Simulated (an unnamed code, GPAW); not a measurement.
# A 7-layer slab of Ru(0001): work function by functional and basis, part 2 of 3

How far do functional and basis move the work function of a 7-layer slab of Ru(0001)?

GPAW 26.7.0 and the unnamed code; unnamed-code plane waves; slab in vacuum with a dipole correction, relaxation (the session's first sound run).

So far, upper work function (eV): step 2 (relaxation) 5.02.

## 3. The slab's potential

The work function is the vacuum plateau of the electrostatic potential less the Fermi level; a dipole layer lets the two faces have plateaus of their own.

This step: GPAW, PAW setups; slab in vacuum (GPAW 26.7.0).

The input, run.py:

```python
import json
import numpy as np
from ase import Atoms
from gpaw import GPAW, PW

slab = Atoms(
    ['Ru', 'Ru', 'Ru', 'Ru', 'Ru', 'Ru', 'Ru'],
    positions=[
        [0.00000, 0.00000, 8.00000],
        [2.70000, 1.55885, 10.13840],
        [0.00000, 0.00000, 12.27680],
        [2.70000, 1.55885, 14.44182],
        [0.00000, 0.00000, 16.60773],
        [2.70000, 1.55885, 18.76301],
        [0.00000, 0.00000, 20.83761]],
    cell=[[2.7, 0.0, 0.0], [1.35, 2.33827, 0.0], [0.0, 0.0, 28.8304]],
    pbc=[True, True, False])

slab.calc = GPAW(mode=PW(400), xc='PBE', kpts={'size': (13, 13, 1), 'gamma': True},
                 occupations={'name': 'fermi-dirac', 'width': 0.1}, nbands='160%',
                 convergence={'density': 1e-05}, maxiter=200,
                 poissonsolver={'dipolelayer': 'xy'},
                 symmetry={'tolerance': 1e-3}, txt='slab.txt')
result = {}
energy = slab.get_potential_energy()
fermi = slab.calc.get_fermi_level()
v = slab.calc.get_electrostatic_potential().mean((0, 1)) - fermi
n = slab.calc.get_pseudo_density().mean((0, 1))
L = slab.cell[2, 2]
z = np.arange(len(v)) * L / len(v)
low, high = slab.positions[:, 2].min(), slab.positions[:, 2].max()
below, above = np.interp([low - 5.8, high + 5.8], z, v)
slopes = [np.interp(x, z, np.gradient(v, z)) for x in (low - 5.8, high + 5.8)]
eps = np.array([[slab.calc.get_eigenvalues(k, s) for k in range(len(slab.calc.get_ibz_k_points()))]
                for s in range(slab.calc.get_number_of_spins())]) - fermi
top, bottom = eps[eps < 0].max(), eps[eps > 0].min()
dipole = slab.get_dipole_moment()[2]
print(f'energy {energy:.4f} eV, Fermi level {fermi:.4f} eV, dipole {dipole:.5f} e A')
print(f'potential 5.8 A off the faces, from the Fermi level: lower {below:.4f} eV, upper {above:.4f} eV')
print(f'slope of the potential there: lower {slopes[0]:.5f}, upper {slopes[1]:.5f} eV/A')
print(f'nearest levels on the mesh: {top:.4f} and {bottom:.4f} eV')
print('magnetic moment', round(slab.get_magnetic_moment(), 3))
result.update(energy=energy, fermi=fermi, dipole=dipole, below=below, above=above, slopes=slopes, edges=[top, bottom],
              z=z.tolist(), v=v.tolist(), n=n.tolist(), positions=slab.positions.tolist(),
              forces=slab.get_forces(apply_constraint=False).tolist(), moments=slab.get_magnetic_moments().tolist())
json.dump(result, open('result.json', 'w'))
```

Run with:

```console
$ OMP_NUM_THREADS=1 OPENBLAS_NUM_THREADS=1 python run.py
```

Output:

```text
energy -63.5901 eV, Fermi level 4.6691 eV, dipole 0.00183 e A
potential 5.8 A off the faces, from the Fermi level: lower 5.0564 eV, upper 5.0059 eV
slope of the potential there: lower -0.00005, upper 0.00021 eV/A
nearest levels on the mesh: -0.0009 and 0.0027 eV
magnetic moment 0.0
```

This step gave:

```
dipole along the normal                    : 0.001829 e·Å
levels nearest the Fermi level on the mesh : -9.34e-4, 0.002733 eV from the Fermi level
upper work function                        : 5.006 eV
lower work function                        : 5.056 eV
```

The electrostatic potential energy of an electron (without an applied field's), less the Fermi level, planar mean oscillates, so the rows of the table below give means over windows of 2.14 Å about each position, cut where the curve ends. Its maxima inside the range that stand out by 2 % of the span (Å: eV): 9.1: -1.82, 11.2: -1.99, 13.3: -1.69, 15.5: -1.72, 17.7: -1.90, 19.8: -2.64. Its minima: 8.0: -28.0, 10.1: -28.5, 12.3: -28.3, 14.4: -28.3, 16.7: -28.1, 18.8: -28.4, 20.8: -28.0.

Electrostatic potential energy of an electron (without an applied field's), less the Fermi level, planar mean against z; means over each step:

| z (Å) | electrostatic potential energy of an electron (without an applied field's), less the Fermi level, planar mean (eV) |
| --- | --- |
| 1.07 | 5.05 |
| 3.21 | 5.06 |
| 5.35 | 4.84 |
| 7.49 | -11.2 |
| 9.63 | -13.5 |
| 11.77 | -13.6 |
| 13.91 | -13.3 |
| 16.05 | -13.3 |
| 18.19 | -13.5 |
| 20.33 | -13.8 |
| 22.47 | 2.11 |
| 24.61 | 4.99 |
| 26.75 | 5.01 |

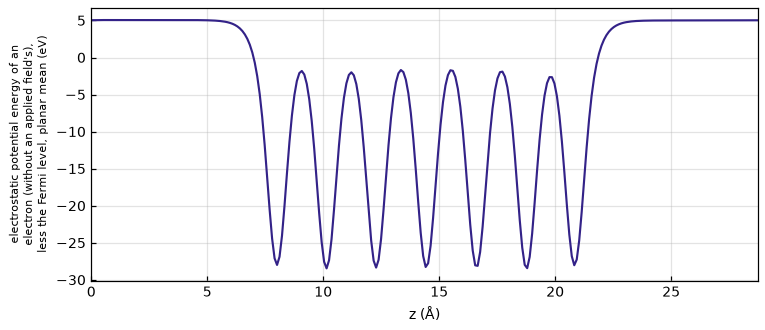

Electrostatic potential energy of an electron (without an applied field's), less the Fermi level, planar mean, plotted against z.

The pseudo valence density, planar mean oscillates, so the rows of the table below give means over windows of 2.14 Å about each position, cut where the curve ends. Its maxima inside the range that stand out by 2 % of the span (Å: e/Å³): 7.9: 2.56, 10.0: 2.55, 12.2: 2.54, 14.5: 2.59, 16.7: 2.65, 18.8: 2.67, 20.9: 2.58. Its minima: 9.0: 0.386, 11.1: 0.384, 13.5: 0.367, 15.6: 0.360, 17.7: 0.363, 19.9: 0.413.

Table of pseudo valence density, planar mean by z; means over each step:

| z (Å) | pseudo valence density, planar mean (e/Å³) |
| --- | --- |
| 3.21 | 3.5e-5 |
| 5.35 | 0.00784 |
| 7.49 | 1.05 |
| 9.63 | 1.18 |
| 11.77 | 1.18 |
| 13.91 | 1.17 |
| 16.05 | 1.17 |
| 18.19 | 1.18 |
| 20.33 | 1.21 |
| 22.47 | 0.126 |
| 24.61 | 4.8e-4 |
| 26.75 | 0 |

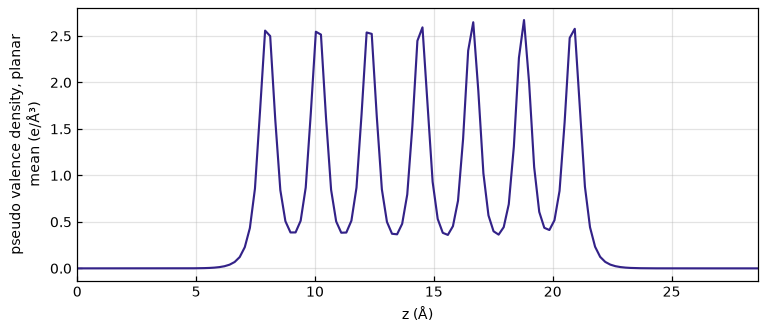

Pseudo valence density, planar mean against z.

Force by atom:

| atom | x (eV/Å) | y (eV/Å) | z (eV/Å) | size |
| --- | --- | --- | --- | --- |
| Ru1 | 0.000 | 0.000 | 0.549 | 0.549 |
| Ru2 | 0.000 | 0.000 | -0.582 | 0.582 |
| Ru3 | 0.000 | 0.000 | 0.048 | 0.048 |
| Ru4 | 0.000 | 0.000 | 0.012 | 0.012 |
| Ru5 | 0.000 | 0.000 | -0.015 | 0.015 |
| Ru6 | 0.000 | 0.000 | -0.009 | 0.009 |
| Ru7 | 0.000 | 0.000 | 0.007 | 0.007 |

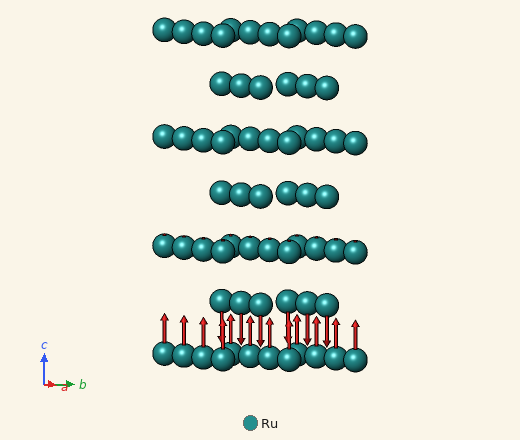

Force as arrows, the longest 0.582 eV/Å. 3×2×1 cells are drawn. Some periodic images of atoms are drawn too.

The potential is flat to 2.1e-4 eV/Å where it is read, so the vacuum is wide enough. The geometry is the other program's minimum; here the largest force on a free atom is 0.015 eV/Å.

## 4. OptPBE vdW: xc = "optPBE-vdW"

The same geometry under optPBE-vdW, to see how far the functional moves the levels against the vacuum (the van der Waals functionals take revPBE setups).

Changes to run.py since step 3:

```diff
@@ -18,3 +18,3 @@
 
-slab.calc = GPAW(mode=PW(400), xc='PBE', kpts={'size': (13, 13, 1), 'gamma': True},
+slab.calc = GPAW(mode=PW(400), xc='optPBE-vdW', kpts={'size': (13, 13, 1), 'gamma': True},
                  occupations={'name': 'fermi-dirac', 'width': 0.1}, nbands='160%',
```

Output:

```text
energy -160.3501 eV, Fermi level 4.5711 eV, dipole 0.00181 e A
potential 5.8 A off the faces, from the Fermi level: lower 5.2292 eV, upper 5.1794 eV
slope of the potential there: lower -0.00009, upper 0.00027 eV/A
nearest levels on the mesh: -0.0066 and 0.0016 eV
magnetic moment 0.0
```

Numbers from this step:

| Quantity | Value |
| --- | --- |
| dipole along the normal | 0.001810 e·Å |
| levels nearest the Fermi level on the mesh | -0.006614, 0.001611 eV from the Fermi level |
| upper work function | 5.179 eV |
| lower work function | 5.229 eV |

The electrostatic potential energy of an electron (without an applied field's), less the Fermi level, planar mean oscillates, so the rows of the table below give means over windows of 2.14 Å about each position, cut where the curve ends. Its maxima inside the range that stand out by 2 % of the span (Å: eV): 9.1: -1.89, 11.2: -2.07, 13.3: -1.76, 15.5: -1.79, 17.7: -1.98, 19.8: -2.72. Its minima: 8.0: -27.8, 10.1: -28.3, 12.3: -28.2, 14.4: -28.1, 16.7: -27.9, 18.8: -28.3, 20.8: -27.9.

Electrostatic potential energy of an electron (without an applied field's), less the Fermi level, planar mean against z; means over each step:

| z (Å) | electrostatic potential energy of an electron (without an applied field's), less the Fermi level, planar mean (eV) |
| --- | --- |
| 1.07 | 5.23 |
| 3.21 | 5.23 |
| 5.35 | 4.98 |
| 7.49 | -11.1 |
| 9.63 | -13.5 |
| 11.77 | -13.5 |
| 13.91 | -13.3 |
| 16.05 | -13.3 |
| 18.19 | -13.5 |
| 20.33 | -13.8 |
| 22.47 | 2.20 |
| 24.61 | 5.16 |
| 26.75 | 5.18 |

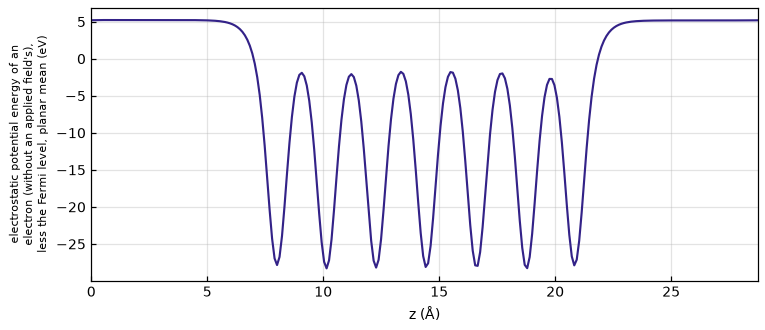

Electrostatic potential energy of an electron (without an applied field's), less the Fermi level, planar mean, plotted against z.

The pseudo valence density, planar mean oscillates, so the rows of the table below give means over windows of 2.14 Å about each position, cut where the curve ends. Its maxima inside the range that stand out by 2 % of the span (Å: e/Å³): 7.9: 2.56, 10.0: 2.55, 12.2: 2.54, 14.5: 2.60, 16.7: 2.65, 18.8: 2.68, 20.9: 2.58. Its minima: 9.0: 0.382, 11.1: 0.378, 13.5: 0.361, 15.6: 0.355, 17.7: 0.358, 19.9: 0.408.

The pseudo valence density, planar mean by z; means over each step:

| z (Å) | pseudo valence density, planar mean (e/Å³) |
| --- | --- |
| 3.21 | 5.1e-5 |
| 5.35 | 0.00807 |
| 7.49 | 1.05 |
| 9.63 | 1.18 |
| 11.77 | 1.18 |
| 13.91 | 1.17 |
| 16.05 | 1.17 |
| 18.19 | 1.18 |
| 20.33 | 1.21 |
| 22.47 | 0.126 |
| 24.61 | 5.7e-4 |
| 26.75 | 3.7e-6 |

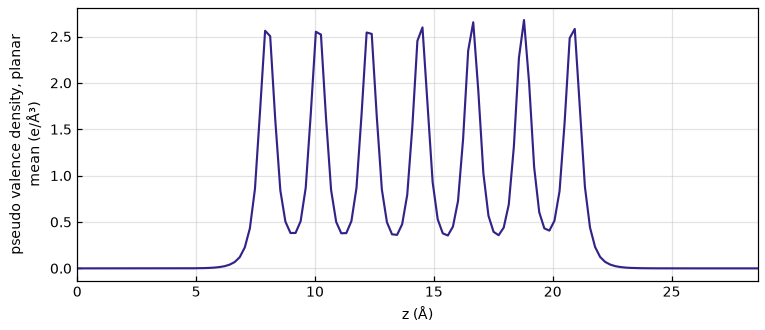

Pseudo valence density, planar mean, plotted against z.

Force by atom:

| atom | x (eV/Å) | y (eV/Å) | z (eV/Å) | size |
| --- | --- | --- | --- | --- |
| Ru1 | 0.000 | 0.000 | 0.163 | 0.163 |
| Ru2 | 0.000 | 0.000 | -0.568 | 0.568 |
| Ru3 | 0.000 | 0.000 | 0.064 | 0.064 |
| Ru4 | 0.000 | 0.000 | 0.013 | 0.013 |
| Ru5 | 0.000 | 0.000 | -0.024 | 0.024 |
| Ru6 | 0.000 | 0.000 | -0.062 | 0.062 |
| Ru7 | 0.000 | 0.000 | 0.420 | 0.420 |

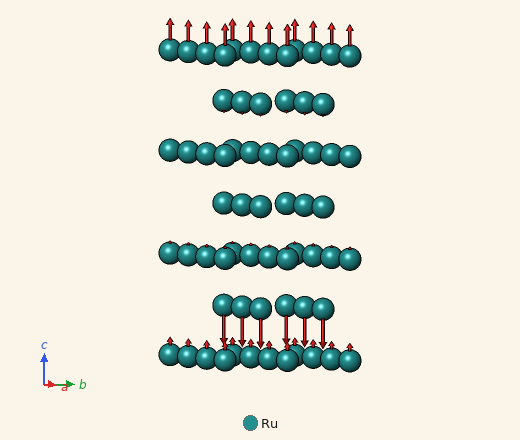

Force as arrows, the longest 0.568 eV/Å. 3×2×1 cells are drawn. Some periodic images of atoms are drawn too.

The upper face's work function is 5.179 eV, against 5.006 eV in the first plane-wave PBE run at this geometry.

## 5. Self-consistent run: xc = "LDA"

The same geometry under LDA, to see how far the functional moves the levels against the vacuum.

Changes to run.py since step 4:

```diff
@@ -18,3 +18,3 @@
 
-slab.calc = GPAW(mode=PW(400), xc='optPBE-vdW', kpts={'size': (13, 13, 1), 'gamma': True},
+slab.calc = GPAW(mode=PW(400), xc='LDA', kpts={'size': (13, 13, 1), 'gamma': True},
                  occupations={'name': 'fermi-dirac', 'width': 0.1}, nbands='160%',
```

Output:

```text
energy -73.5690 eV, Fermi level 4.3493 eV, dipole 0.00184 e A
potential 5.8 A off the faces, from the Fermi level: lower 5.4170 eV, upper 5.3665 eV
slope of the potential there: lower -0.00025, upper 0.00020 eV/A
nearest levels on the mesh: -0.0020 and 0.0032 eV
magnetic moment 0.0
```

This step gave:

| Item | Value |
| --- | --- |
| dipole along the normal | 0.001840 e·Å |
| levels nearest the Fermi level on the mesh | -0.002032, 0.003154 eV from the Fermi level |
| upper work function | 5.367 eV |
| lower work function | 5.417 eV |

The upper face's work function is 5.367 eV, against 5.006 eV in the first plane-wave PBE run at this geometry.

## 6. Self-consistent run: xc = "RPBE"

The same geometry under RPBE, to see how far the functional moves the levels against the vacuum.

Changes to run.py since step 5:

```diff
@@ -18,3 +18,3 @@
 
-slab.calc = GPAW(mode=PW(400), xc='LDA', kpts={'size': (13, 13, 1), 'gamma': True},
+slab.calc = GPAW(mode=PW(400), xc='RPBE', kpts={'size': (13, 13, 1), 'gamma': True},
                  occupations={'name': 'fermi-dirac', 'width': 0.1}, nbands='160%',
```

Output:

```text
energy -59.1154 eV, Fermi level 4.7860 eV, dipole 0.00190 e A
potential 5.8 A off the faces, from the Fermi level: lower 4.8884 eV, upper 4.8359 eV
slope of the potential there: lower -0.00009, upper 0.00026 eV/A
nearest levels on the mesh: -0.0035 and 0.0021 eV
magnetic moment 0.0
```

Numbers from this step:

```
dipole along the normal                    : 0.001899 e·Å
levels nearest the Fermi level on the mesh : -0.003472, 0.002134 eV from the Fermi level
upper work function                        : 4.836 eV
lower work function                        : 4.888 eV
```

The upper face's work function is 4.836 eV, against 5.006 eV in the first plane-wave PBE run at this geometry.

## 7. Self-consistent run: xc = "revPBE"

The same geometry under revPBE, to see how far the functional moves the levels against the vacuum.

Changes to run.py since step 6:

```diff
@@ -18,3 +18,3 @@
 
-slab.calc = GPAW(mode=PW(400), xc='RPBE', kpts={'size': (13, 13, 1), 'gamma': True},
+slab.calc = GPAW(mode=PW(400), xc='revPBE', kpts={'size': (13, 13, 1), 'gamma': True},
                  occupations={'name': 'fermi-dirac', 'width': 0.1}, nbands='160%',
```

Output:

```text
energy -60.0678 eV, Fermi level 4.7627 eV, dipole 0.00186 e A
potential 5.8 A off the faces, from the Fermi level: lower 4.9124 eV, upper 4.8610 eV
slope of the potential there: lower -0.00013, upper 0.00033 eV/A
nearest levels on the mesh: -0.0027 and 0.0033 eV
magnetic moment 0.0
```

This step gave:

```
dipole along the normal                    : 0.001857 e·Å
levels nearest the Fermi level on the mesh : -0.002728, 0.003253 eV from the Fermi level
upper work function                        : 4.861 eV
lower work function                        : 4.912 eV
```

The electrostatic potential energy of an electron (without an applied field's), less the Fermi level, planar mean oscillates, so the rows of the table below give means over windows of 2.14 Å about each position, cut where the curve ends. Its maxima inside the range that stand out by 2 % of the span (Å: eV): 9.1: -1.88, 11.2: -2.06, 13.3: -1.75, 15.5: -1.78, 17.7: -1.97, 19.8: -2.71. Its minima: 8.0: -28.0, 10.1: -28.5, 12.3: -28.4, 14.4: -28.3, 16.7: -28.1, 18.8: -28.5, 20.8: -28.1.

Electrostatic potential energy of an electron (without an applied field's), less the Fermi level, planar mean against z; means over each step:

| z (Å) | electrostatic potential energy of an electron (without an applied field's), less the Fermi level, planar mean (eV) |
| --- | --- |
| 1.07 | 4.91 |
| 3.21 | 4.91 |
| 5.35 | 4.70 |
| 7.49 | -11.3 |
| 9.63 | -13.6 |
| 11.77 | -13.6 |
| 13.91 | -13.4 |
| 16.05 | -13.4 |
| 18.19 | -13.6 |
| 20.33 | -13.9 |
| 22.47 | 1.99 |
| 24.61 | 4.85 |
| 26.75 | 4.86 |

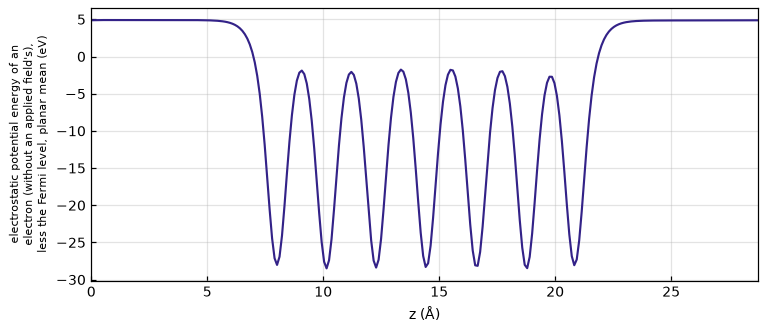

Electrostatic potential energy of an electron (without an applied field's), less the Fermi level, planar mean against z.

The upper face's work function is 4.861 eV, against 5.006 eV in the first plane-wave PBE run at this geometry.

## 8. Self-consistent run: xc = "vdW-DF2"

The same geometry under vdW-DF2, to see how far the functional moves the levels against the vacuum (the van der Waals functionals take revPBE setups).

Changes to run.py since step 7:

```diff
@@ -18,3 +18,3 @@
 
-slab.calc = GPAW(mode=PW(400), xc='revPBE', kpts={'size': (13, 13, 1), 'gamma': True},
+slab.calc = GPAW(mode=PW(400), xc='vdW-DF2', kpts={'size': (13, 13, 1), 'gamma': True},
                  occupations={'name': 'fermi-dirac', 'width': 0.1}, nbands='160%',
```

Output:

```text
energy -662.5283 eV, Fermi level 4.6327 eV, dipole 0.00157 e A
potential 5.8 A off the faces, from the Fermi level: lower 5.3458 eV, upper 5.3029 eV
slope of the potential there: lower -0.00022, upper 0.00048 eV/A
nearest levels on the mesh: -0.0185 and 0.0007 eV
magnetic moment 0.0
```

This step gave:

```yaml
dipole_along_the_normal: 0.001567 e·Å
levels_nearest_the_fermi_level_on_the_mesh: -0.01847, 7.06e-4 eV from the Fermi level
upper_work_function: 5.303 eV
lower_work_function: 5.346 eV
```

The upper face's work function is 5.303 eV, against 5.006 eV in the first plane-wave PBE run at this geometry.

## 9. Real-space grid: mode = "fd"

A real-space grid is a second complete basis, so it checks the plane-wave result.

Changes to run.py since step 8:

```diff
@@ -3,3 +3,3 @@
 from ase import Atoms
-from gpaw import GPAW, PW
+from gpaw import GPAW
 
@@ -18,3 +18,3 @@
 
-slab.calc = GPAW(mode=PW(400), xc='vdW-DF2', kpts={'size': (13, 13, 1), 'gamma': True},
+slab.calc = GPAW(mode='fd', h=0.18, xc='PBE', kpts={'size': (13, 13, 1), 'gamma': True},
                  occupations={'name': 'fermi-dirac', 'width': 0.1}, nbands='160%',
```

Output:

```text
energy -64.4773 eV, Fermi level -5.0304 eV, dipole 0.00180 e A
potential 5.8 A off the faces, from the Fermi level: lower 5.0573 eV, upper 5.0035 eV
slope of the potential there: lower -0.00008, upper 0.00002 eV/A
nearest levels on the mesh: -0.0010 and 0.0025 eV
magnetic moment 0.0
```

This step gave:

* dipole along the normal: 0.001802 e·Å
* levels nearest the Fermi level on the mesh: -0.001030, 0.002481 eV from the Fermi level
* upper work function: 5.003 eV
* lower work function: 5.057 eV

The electrostatic potential energy of an electron (without an applied field's), less the Fermi level, planar mean oscillates, so the rows of the table below give means over windows of 2.16 Å about each position, cut where the curve ends. Its maxima inside the range that stand out by 2 % of the span (Å: eV): 9.1: -1.85, 11.2: -2.04, 13.3: -1.70, 15.5: -1.69, 17.7: -1.86, 19.8: -2.55. Its minima: 8.0: -28.0, 10.2: -28.3, 12.3: -27.9, 14.4: -28.2, 16.6: -28.2, 18.7: -28.4, 20.9: -27.6.

Table of electrostatic potential energy of an electron (without an applied field's), less the Fermi level, planar mean by z; means over each step:

| z (Å) | electrostatic potential energy of an electron (without an applied field's), less the Fermi level, planar mean (eV) |
| --- | --- |
| 1.08 | 5.06 |
| 3.24 | 5.06 |
| 5.40 | 4.80 |
| 7.56 | -11.5 |
| 9.72 | -13.5 |
| 11.88 | -13.5 |
| 14.04 | -13.3 |
| 16.20 | -13.3 |
| 18.36 | -13.5 |
| 20.52 | -13.5 |
| 22.68 | 3.28 |
| 24.84 | 5.00 |
| 27.00 | 5.00 |

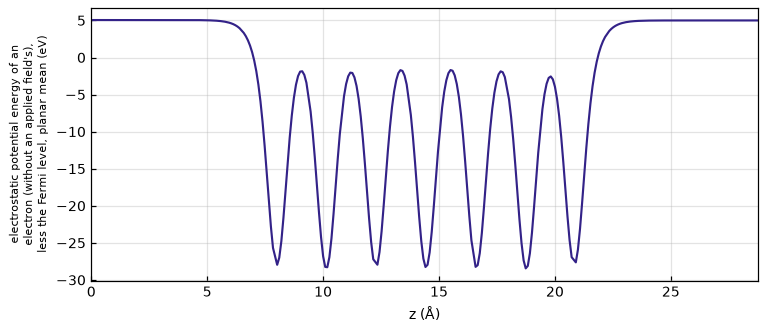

Electrostatic potential energy of an electron (without an applied field's), less the Fermi level, planar mean, plotted against z.

The upper face's work function is 5.003 eV, against 5.006 eV in the first plane-wave PBE run at this geometry.

(Part 2 of 3 ends here.)

[Logs are printed without paths, hosts, clocks, repeated set-up lines and the standing remarks that a program may print on its own settings, such as how far it seeks lower states.]

[Hosts, paths, dates, database ids (printed as entryN), source tags and the programs' standing remarks are cut or masked in the printed files.]
